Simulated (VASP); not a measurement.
# How number of MPI ranks and plane-wave cutoff change a VASP run on SiC (Moissanite), part 2 of 3

A convergence test on SiC (Moissanite): the number of MPI ranks and plane-wave cutoff. The series runs use r2SCAN. The start is a cell from a database of measured crystal structures.

VASP 6.6.1; r2SCAN; plane waves and PAW (Si, C).

So far. Step 4 (Number of MPI ranks: 4 ranks): Against the first of the series the energy stays within 0.01 meV an atom and the pressure within 0.01 GPa, after 12 cycles in 31 s.

## (5) Number of MPI ranks: 8 ranks

INCAR

```
SYSTEM = SiC
PREC = Accurate
ENCUT = 520
EDIFF = 1E-06
NELM = 100
ISMEAR = -1
SIGMA = 0.05
LREAL = .FALSE.
ALGO = Normal
METAGGA = R2SCAN
LASPH = .TRUE.
NBANDS = 36
LORBIT = 11
LWAVE = .FALSE.
LCHARG = .FALSE.
KPAR = 8
ISIF = 2
```

POSCAR

```
SiC
1.0
    3.0810000000      0.0000000000      0.0000000000
   -1.5405000000      2.6682242691      0.0000000000
    0.0000000000      0.0000000000     15.1248000000
Si C
6 6
Direct
    0.0000000000      0.0000000000      0.0000000000
    0.0000000000      0.0000000000      0.5000000000
    0.3333333333      0.6666666667      0.1664000000
    0.6666666667      0.3333333333      0.6664000000
    0.6666666667      0.3333333333      0.3329000000
    0.3333333333      0.6666666667      0.8329000000
    0.3333333333      0.6666666667      0.0412000000
    0.6666666667      0.3333333333      0.5412000000
    0.6666666667      0.3333333333      0.2080000000
    0.3333333333      0.6666666667      0.7080000000
    0.0000000000      0.0000000000      0.3746000000
    0.0000000000      0.0000000000      0.8746000000
```

KPOINTS

```
Automatic mesh
0
Gamma
8 8 2
0 0 0
```

Potentials, in the order of the species: Si and C (PBE family, release 64).

The run is started by

```
> mpirun -np 8 vasp_std
```

What it wrote:

```text
[banner, memory and clock lines left out]
running    8 mpi-ranks, on    1 nodes
[...]
|                                                                             |
|           W    W    AA    RRRRR   N    N  II  N    N   GGGG   !!!           |
|           W    W   A  A   R    R  NN   N  II  NN   N  G    G  !!!           |
|           W    W  A    A  R    R  N N  N  II  N N  N  G       !!!           |
|           W WW W  AAAAAA  RRRRR   N  N N  II  N  N N  G  GGG   !            |
|           WW  WW  A    A  R   R   N   NN  II  N   NN  G    G                |
|           W    W  A    A  R    R  N    N  II  N    N   GGGG   !!!           |
|                                                                             |
|     For optimal performance we recommend to set                             |
|       NCORE = 2 up to number-of-cores-per-socket                            |
|     NCORE specifies how many cores store one orbital (NPAR=cpu/NCORE).      |
|     This setting can greatly improve the performance of VASP for DFT.       |
|     The default, NCORE=1 might be grossly inefficient on modern             |
|     multi-core architectures or massively parallel machines. Do your        |
|     Unfortunately you need to use the default for GW and RPA                |
|     calculations (for HF NCORE is supported but not extensively tested      |
|     yet).                                                                   |
|                                                                             |

 [... a notice as in an earlier step ...]

 LDA part: xc-table for (None), standard interpolation
 POSCAR, INCAR and KPOINTS ok, starting setup
[...]
entering main loop
       N       E                     dE             d eps       ncg     rms          rms(c)
[... 11 cycles as in an earlier step ...]
DAV:  12    -0.115958396909E+03   -0.17135E-07   -0.73274E-06  1840   0.147E-02
   1 F= -.11595840E+03 E0= -.11595840E+03  d E =-.276955E-10
```

The job ended after 31 s (8 MPI ranks of Intel Xeon 6975P-C (Granite Rapids), shared host; peak memory 2.3 GiB; 3.2 min of CPU time).

OUTCAR, selected parts (step 5):

```text
 POSITION                                       TOTAL-FORCE (eV/Angst)
 -----------------------------------------------------------------------------------
      0.00000      0.00000      0.00000        -0.000000      0.000000     -0.170556
      0.00000      0.00000      7.56240         0.000000     -0.000000     -0.170556
     -0.00000      1.77882      2.51677         0.000000     -0.000000      0.002516
      1.54050      0.88941     10.07917        -0.000000     -0.000000      0.002516
      1.54050      0.88941      5.03505         0.000000      0.000000      0.105804
     -0.00000      1.77882     12.59745        -0.000000      0.000000      0.105804
     -0.00000      1.77882      0.62314        -0.000000      0.000000      0.189267
      1.54050      0.88941      8.18554         0.000000     -0.000000      0.189267
      1.54050      0.88941      3.14596         0.000000     -0.000000     -0.046121
     -0.00000      1.77882     10.70836        -0.000000     -0.000000     -0.046121
      0.00000      0.00000      5.66575         0.000000      0.000000     -0.080910
      0.00000      0.00000     13.22815         0.000000     -0.000000     -0.080910
 -----------------------------------------------------------------------------------
    total drift:                                0.000000      0.000000      0.000206

  energy  without entropy=     -115.9583969095  energy(sigma->0) =     -115.95839691

[... 4 parts as in an earlier step ...]

[... 1 further part left out ...]
[key lines of the parts left out:]
E-fermi :   9.0971
```

Against the first of the series the energy stays within 0.01 meV an atom and the pressure within 0.01 GPa, after 12 cycles in 31 s.

## (6) The number of MPI ranks series as a table

This step: convergence of r2SCAN results with the layout; plane waves and PAW (VASP 6.6.1).

Derived from the runs above.

Differences are taken from the run with 1 ranks. Results of the series, by row:

```csv
setting,status,energy less the reference (meV/atom),pressure (GPa),largest force difference (meV/Å),gap (eV),SCF cycles,wall time (s)
1 ranks,converged,0,-0.8068,0,2.387,12,112
2 ranks,converged,0,-0.8068,0,2.387,12,55
4 ranks,converged,0,-0.8068,0,2.387,12,31
8 ranks,converged,0,-0.8068,0,2.387,12,31
```

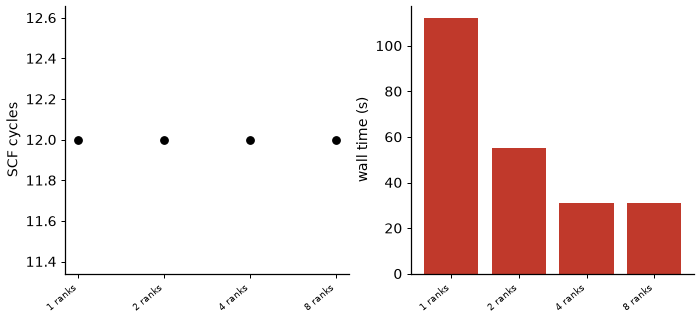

The SCF cycles and the wall time by setting.

## (7) Plane-wave cutoff: ENCUT = 240

This step: r2SCAN; plane waves and PAW (Si, C) (VASP 6.6.1).

The basis grows with ENCUT, and energy and stress both move with it.

INCAR: that of step 5 with these lines changed.

```diff
@@ -2,3 +2,3 @@
 PREC = Accurate
-ENCUT = 520
+ENCUT = 240
 EDIFF = 1E-06
```

POSCAR is that of step 5.

KPOINTS is that of step 5.

The run is started by

```
> mpirun -np 8 vasp_std
```

What it wrote:

```text
[banner, memory and clock lines left out]
running    8 mpi-ranks, on    1 nodes
 distrk:  each k-point on    1 cores,    8 groups
 distr:  one band on    1 cores,    1 groups

 POSCAR found type information on POSCAR SiC
 POSCAR found :  2 types and      12 ions
 [... a notice as in an earlier step ...]

 [... a notice as in an earlier step ...]

 LDA part: xc-table for (None), standard interpolation
 POSCAR, INCAR and KPOINTS ok, starting setup
 FFT: planning ... GRIDC
 FFT: planning ... GRID_SOFT
 FFT: planning ... GRID
 WAVECAR not read
 entering main loop
       N       E                     dE             d eps       ncg     rms          rms(c)
DAV:   1     0.292760564207E+02    0.29276E+02   -0.13897E+04  1448   0.658E+02
DAV:   2    -0.125810133506E+03   -0.15509E+03   -0.14601E+03  1880   0.163E+02
DAV:   3    -0.132522462971E+03   -0.67123E+01   -0.66818E+01  1904   0.332E+01
DAV:   4    -0.132592549978E+03   -0.70087E-01   -0.69991E-01  1808   0.379E+00
DAV:   5    -0.132593893896E+03   -0.13439E-02   -0.13431E-02  1840   0.482E-01    0.235E+01
DAV:   6    -0.116473221739E+03    0.16121E+02   -0.17798E+01  1764   0.159E+01    0.135E+01
DAV:   7    -0.116478734114E+03   -0.55124E-02   -0.41488E+00  1832   0.768E+00    0.434E+00
DAV:   8    -0.116473292215E+03    0.54419E-02   -0.19828E-01  1744   0.181E+00    0.102E+00
DAV:   9    -0.116476456046E+03   -0.31638E-02   -0.15045E-02  1736   0.575E-01    0.286E-01
DAV:  10    -0.116476418510E+03    0.37536E-04   -0.38129E-04  1872   0.851E-02    0.693E-02
DAV:  11    -0.116476471123E+03   -0.52612E-04   -0.55077E-05  1728   0.401E-02    0.213E-02
DAV:  12    -0.116476464271E+03    0.68519E-05   -0.23591E-06  1420   0.781E-03    0.894E-03
DAV:  13    -0.116476459811E+03    0.44594E-05   -0.95949E-07  1096   0.428E-03    0.872E-04
DAV:  14    -0.116476459399E+03    0.41229E-06   -0.93065E-08  1020   0.181E-03
   1 F= -.11647646E+03 E0= -.11647646E+03  d E =-.856973E-10
```

Run time: 11 s. Hardware: 8 MPI ranks; peak memory 1.3 GiB; 69 s of CPU time.

From OUTCAR (step 7):

```text
   ENCUT  =  240.0 eV  17.64 Ry    4.20 a.u.   3.89  3.89 19.11*2*pi/ulx,y,z

   NELECT =      48.0000    total number of electrons

 E-fermi :   9.1021

 k-point     1 :       0.0000    0.0000    0.0000
  band No.  band energies     occupation
    ...
     20       7.7821      2.00000
     21       7.7821      2.00000
     22       8.0343      2.00000
     23       8.0827      2.00000
     24       8.0827      2.00000
     25      13.7185      0.00000
     26      13.8970      0.00000
     27      14.2942      0.00000
     28      14.7901      0.00000
     29      14.8133      0.00000
    ...

  Total      -13.7159486    -13.7159486    -13.8466251      0.0000000      0.0000000      0.0000000
  in kB     -176.7391500   -176.7391500   -178.4230043      0.0000000      0.0000000      0.0000000
  external PRESSURE =    -177.3004348 kB  Pullay stress =       0.0000000 kB

 POSITION                                       TOTAL-FORCE (eV/Angst)
 -----------------------------------------------------------------------------------
      0.00000      0.00000      0.00000        -0.000000     -0.000000     -0.172559
      0.00000      0.00000      7.56240        -0.000000      0.000000     -0.172559
     -0.00000      1.77882      2.51677        -0.000000     -0.000000     -0.006868
      1.54050      0.88941     10.07917         0.000000     -0.000000     -0.006868
      1.54050      0.88941      5.03505         0.000000     -0.000000      0.102051
     -0.00000      1.77882     12.59745        -0.000000     -0.000000      0.102051
     -0.00000      1.77882      0.62314        -0.000000     -0.000000      0.205648
      1.54050      0.88941      8.18554        -0.000000     -0.000000      0.205648
      1.54050      0.88941      3.14596        -0.000000     -0.000000     -0.053445
     -0.00000      1.77882     10.70836         0.000000     -0.000000     -0.053445
      0.00000      0.00000      5.66575        -0.000000      0.000000     -0.074828
      0.00000      0.00000     13.22815         0.000000     -0.000000     -0.074828
 -----------------------------------------------------------------------------------
    total drift:                               -0.000007     -0.000011      0.005654

  FREE ENERGIE OF THE ION-ELECTRON SYSTEM (eV)
  ---------------------------------------------------
  free  energy   TOTEN  =      -116.4764593992 eV

  energy  without entropy=     -116.4764593991  energy(sigma->0) =     -116.47645940

[... 6 parts as in an earlier step ...]

[... 10 further parts left out ...]
```

This step gave:

```
electronic steps               : 14
free energy (TOTEN)            : -116.4765 eV
Fermi energy                   : 9.102 eV
pressure                       : -17.73 GPa
gap on the k-mesh              : 2.345 eV
least direct gap on the k-mesh : 3.502 eV
```

The series starts at -9.7064 eV an atom and -17.73 GPa, after 14 cycles in 11 s.

## (8) Plane-wave cutoff: ENCUT = 300

INCAR: that of step 7 with these lines changed.

```diff
@@ -2,3 +2,3 @@
 PREC = Accurate
-ENCUT = 240
+ENCUT = 300
 EDIFF = 1E-06
```

POSCAR is that of step 7.

KPOINTS is that of step 7.

The run is started by

```
> mpirun -np 8 vasp_std
```

What it wrote:

```text
[... set-up lines as in an earlier step ...]
 entering main loop
       N       E                     dE             d eps       ncg     rms          rms(c)
DAV:   1     0.468426412059E+02    0.46843E+02   -0.15880E+04  1440   0.786E+02
DAV:   2    -0.125297832220E+03   -0.17214E+03   -0.16263E+03  1908   0.177E+02
DAV:   3    -0.133404207583E+03   -0.81064E+01   -0.80637E+01  1920   0.377E+01
DAV:   4    -0.133500799472E+03   -0.96592E-01   -0.96449E-01  1808   0.464E+00
[...]
DAV:  10    -0.116187583672E+03   -0.12510E-03   -0.57076E-04  1864   0.107E-01    0.779E-02
DAV:  11    -0.116187632290E+03   -0.48618E-04   -0.91722E-05  1760   0.535E-02    0.212E-02
DAV:  12    -0.116187632137E+03    0.15352E-06   -0.51083E-06  1808   0.116E-02
   1 F= -.11618763E+03 E0= -.11618763E+03  d E =-.298376E-10
```

It took 19 s on 8 MPI ranks; peak memory 1.4 GiB; 2 min of CPU time.

Parts of OUTCAR (step 8):

```text
  Total       -6.3561471     -6.3561471     -6.5766101      0.0000000     -0.0000000     -0.0000000
  in kB      -81.9031970    -81.9031970    -84.7440099      0.0000000     -0.0000000     -0.0000000
  external PRESSURE =     -82.8501346 kB  Pullay stress =       0.0000000 kB

 POSITION                                       TOTAL-FORCE (eV/Angst)
 -----------------------------------------------------------------------------------
      0.00000      0.00000      0.00000        -0.000000      0.000000     -0.170141
      0.00000      0.00000      7.56240         0.000000     -0.000000     -0.170141
     -0.00000      1.77882      2.51677         0.000000     -0.000000      0.003262
      1.54050      0.88941     10.07917        -0.000000      0.000000      0.003262
      1.54050      0.88941      5.03505         0.000000     -0.000000      0.111432
     -0.00000      1.77882     12.59745        -0.000000      0.000000      0.111432
     -0.00000      1.77882      0.62314        -0.000000      0.000000      0.191558
      1.54050      0.88941      8.18554         0.000000      0.000000      0.191558
      1.54050      0.88941      3.14596        -0.000000      0.000000     -0.051691
     -0.00000      1.77882     10.70836         0.000000     -0.000000     -0.051691
      0.00000      0.00000      5.66575         0.000000      0.000000     -0.084421
      0.00000      0.00000     13.22815        -0.000000      0.000000     -0.084421
 -----------------------------------------------------------------------------------
    total drift:                               -0.000001     -0.000001      0.015399

  FREE ENERGIE OF THE ION-ELECTRON SYSTEM (eV)
  ---------------------------------------------------
  free  energy   TOTEN  =      -116.1876321367 eV

  energy  without entropy=     -116.1876321367  energy(sigma->0) =     -116.18763214

[... 1 part as in an earlier step ...]

[... 2 further parts left out ...]
[key lines of the parts left out:]
E-fermi :   9.1014
```

Against the run before the energy moves by +24.07 meV an atom and the pressure by +9.45 GPa, after 12 cycles in 19 s.

## (9) Plane-wave cutoff: ENCUT = 360

INCAR: that of step 8 with these lines changed.

```diff
@@ -2,3 +2,3 @@
 PREC = Accurate
-ENCUT = 300
+ENCUT = 360
 EDIFF = 1E-06
```

POSCAR is that of step 8.

KPOINTS is that of step 8.

The run is started by

```
> mpirun -np 8 vasp_std
```

What it wrote:

```text
[... set-up lines as in an earlier step ...]
 entering main loop
       N       E                     dE             d eps       ncg     rms          rms(c)
DAV:   1     0.611199932228E+02    0.61120E+02   -0.17733E+04  1440   0.908E+02
DAV:   2    -0.124237019185E+03   -0.18536E+03   -0.17422E+03  1932   0.190E+02
DAV:   3    -0.133712962244E+03   -0.94759E+01   -0.94153E+01  1892   0.410E+01
DAV:   4    -0.133835647304E+03   -0.12269E+00   -0.12248E+00  1856   0.536E+00
[...]
DAV:  10    -0.116049696994E+03   -0.13225E-03   -0.67839E-04  1832   0.119E-01    0.830E-02
DAV:  11    -0.116049749539E+03   -0.52545E-04   -0.11581E-04  1736   0.621E-02    0.154E-02
DAV:  12    -0.116049750021E+03   -0.48212E-06   -0.73470E-06  1836   0.139E-02
   1 F= -.11604975E+03 E0= -.11604975E+03  d E =-.109760E-09
```

The job ended after 25 s (8 MPI ranks; peak memory 1.7 GiB; 2.6 min of CPU time).

Parts of OUTCAR (step 9):

```text
  Total       -2.5001681     -2.5001681     -2.7061013     -0.0000000      0.0000000      0.0000000
  in kB      -32.2163349    -32.2163349    -34.8699211     -0.0000000      0.0000000      0.0000000
  external PRESSURE =     -33.1008636 kB  Pullay stress =       0.0000000 kB

 POSITION                                       TOTAL-FORCE (eV/Angst)
 -----------------------------------------------------------------------------------
      0.00000      0.00000      0.00000         0.000000      0.000000     -0.170114
      0.00000      0.00000      7.56240        -0.000000     -0.000000     -0.170114
     -0.00000      1.77882      2.51677        -0.000000     -0.000000      0.002882
      1.54050      0.88941     10.07917         0.000000      0.000000      0.002882
      1.54050      0.88941      5.03505        -0.000000     -0.000000      0.105572
     -0.00000      1.77882     12.59745         0.000000      0.000000      0.105572
     -0.00000      1.77882      0.62314        -0.000000      0.000000      0.189212
      1.54050      0.88941      8.18554        -0.000000      0.000000      0.189212
      1.54050      0.88941      3.14596         0.000000      0.000000     -0.046733
     -0.00000      1.77882     10.70836        -0.000000      0.000000     -0.046733
      0.00000      0.00000      5.66575         0.000000      0.000000     -0.080819
      0.00000      0.00000     13.22815        -0.000000      0.000000     -0.080819
 -----------------------------------------------------------------------------------
    total drift:                               -0.000000     -0.000001     -0.008732

  FREE ENERGIE OF THE ION-ELECTRON SYSTEM (eV)
  ---------------------------------------------------
  free  energy   TOTEN  =      -116.0497500214 eV

  energy  without entropy=     -116.0497500212  energy(sigma->0) =     -116.04975002

[... 1 part as in an earlier step ...]

[... 2 further parts left out ...]
[key lines of the parts left out:]
E-fermi :   9.0232
```

Against the run before the energy moves by +11.49 meV an atom and the pressure by +4.97 GPa, after 12 cycles in 25 s.

## (10) Plane-wave cutoff: ENCUT = 400

INCAR: that of step 9 with these lines changed.

```diff
@@ -2,3 +2,3 @@
 PREC = Accurate
-ENCUT = 360
+ENCUT = 400
 EDIFF = 1E-06
```

POSCAR is that of step 9.

KPOINTS is that of step 9.

The run is started by

```
> mpirun -np 8 vasp_std
```

What it wrote:

```text
[... set-up lines as in an earlier step ...]
 entering main loop
       N       E                     dE             d eps       ncg     rms          rms(c)
DAV:   1     0.711878310274E+02    0.71188E+02   -0.19182E+04  1440   0.995E+02
DAV:   2    -0.124040955016E+03   -0.19523E+03   -0.18408E+03  1888   0.198E+02
DAV:   3    -0.133779945596E+03   -0.97390E+01   -0.96799E+01  1876   0.425E+01
DAV:   4    -0.133910683354E+03   -0.13074E+00   -0.13049E+00  1856   0.560E+00
[...]
DAV:  11    -0.116008802532E+03   -0.54918E-04   -0.12345E-04  1740   0.656E-02    0.152E-02
DAV:  12    -0.116008804083E+03   -0.15512E-05   -0.80412E-06  1884   0.144E-02    0.873E-03
DAV:  13    -0.116008804143E+03   -0.59588E-07   -0.19058E-06  1136   0.613E-03
   1 F= -.11600880E+03 E0= -.11600880E+03  d E =-.797384E-10
```

The job ended after 31 s (8 MPI ranks; peak memory 1.8 GiB; 3.3 min of CPU time).

OUTCAR, selected parts (step 10):

```text
  Total       -1.3070093     -1.3070093     -1.5101127      0.0000000     -0.0000000     -0.0000000
  in kB      -16.8416873    -16.8416873    -19.4588095      0.0000000     -0.0000000     -0.0000000
  external PRESSURE =     -17.7140614 kB  Pullay stress =       0.0000000 kB

 POSITION                                       TOTAL-FORCE (eV/Angst)
 -----------------------------------------------------------------------------------
      0.00000      0.00000      0.00000        -0.000000      0.000000     -0.170607
      0.00000      0.00000      7.56240         0.000000     -0.000000     -0.170607
     -0.00000      1.77882      2.51677        -0.000000     -0.000000      0.002117
      1.54050      0.88941     10.07917         0.000000     -0.000000      0.002117
      1.54050      0.88941      5.03505        -0.000000     -0.000000      0.106401
     -0.00000      1.77882     12.59745        -0.000000     -0.000000      0.106401
     -0.00000      1.77882      0.62314        -0.000000      0.000000      0.188494
      1.54050      0.88941      8.18554        -0.000000     -0.000000      0.188494
      1.54050      0.88941      3.14596         0.000000     -0.000000     -0.045450
     -0.00000      1.77882     10.70836        -0.000000      0.000000     -0.045450
      0.00000      0.00000      5.66575        -0.000000     -0.000000     -0.080955
      0.00000      0.00000     13.22815        -0.000000     -0.000000     -0.080955
 -----------------------------------------------------------------------------------
    total drift:                               -0.000000     -0.000000     -0.000042

  FREE ENERGIE OF THE ION-ELECTRON SYSTEM (eV)
  ---------------------------------------------------
  free  energy   TOTEN  =      -116.0088041428 eV

  energy  without entropy=     -116.0088041427  energy(sigma->0) =     -116.00880414

[... 1 part as in an earlier step ...]

[... 2 further parts left out ...]
[key lines of the parts left out:]
E-fermi :   9.0449
```

Against the run before the energy moves by +3.41 meV an atom and the pressure by +1.54 GPa, after 13 cycles in 31 s.

[end of part 2 of 3]

[Lines on the potential files, build, host, timing and source positions are cut from VASP's logs without a mark.]

[Logs are printed without paths, hosts, clocks, repeated set-up lines and the standing remarks that a program may print on its own settings, such as how far it seeks lower states.]

[Hosts, paths, dates, database ids (printed as entryN), source tags and the programs' standing remarks are cut or masked in the printed files.]

[A measured line is paired with the nearest computed mode of its activity, which favours agreement.]

[In band tables of VASP the shares of atoms and orbitals are scaled to a sum of 1 inside the atoms' spheres.]
